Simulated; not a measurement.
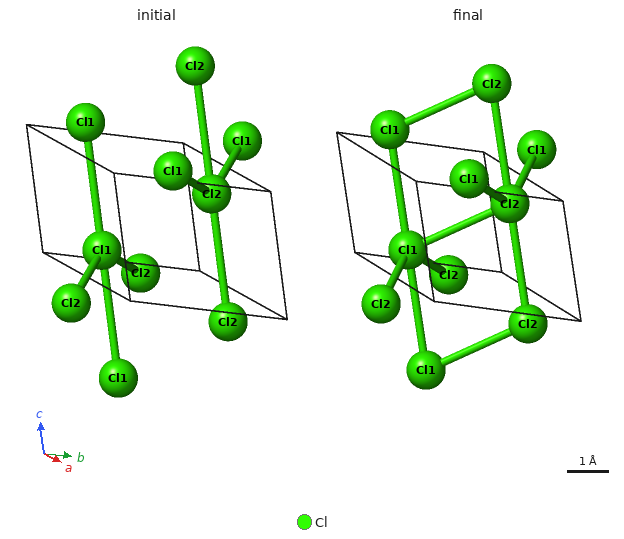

The structure of crystalline Cl (built on the Bi_12 type) before (left) and after (right) a relaxation, at one scale.

The picture is a ball-and-stick view of the cell of the calculation, seen from a free direction.

Case: Bi type (C2/m, No. 12).

Method: DFT PBE, scalar-relativistic, plane waves, PAW. Set-up: plane-wave cutoff 420 eV; k-point mesh 14 × 14 × 18; occupations gaussian; smearing width 0.1 eV; no spin polarisation; cell and atoms relaxed; force threshold 0.01 eV/Å; at most 80 steps.

### What changed between the two?

The run was cut off at its time limit before the relaxation converged, so the last structure is only a point on the way. After 2 geometry steps the energy has fallen by 0.301 eV per cell of the calculation. Largest force component: 0.046 eV/Å at the start, 0.47 eV/Å at the end. Pressure: −3.61 GPa at the start and −1.70 GPa at the end. The largest moves relative to the cell, 0.056 Å, are those of Cl1 and Cl2. Cl1 goes along [−1 −1 3]. The drawn cell changes as follows: a = b 4.391 → 4.176 Å (−4.9 %), c 3.203 → 3.017 Å (−5.8 %), α 104.9° → 106.6°, β 104.9° → 106.6°, γ 85.0° → 87.5°; the volume changes by −16.2 %. Some distances before and after: Cl1–Cl2 3.062 → 2.754 Å, Cl1–Cl2 (another image) 3.217 → 2.918 Å, Cl1–Cl1 3.203 → 3.017 Å, Cl1–Cl2 (another image) 3.113 → 3.053 Å. The space group stays C2/m (No. 12). The run took about 5 core-minutes on a shared host.
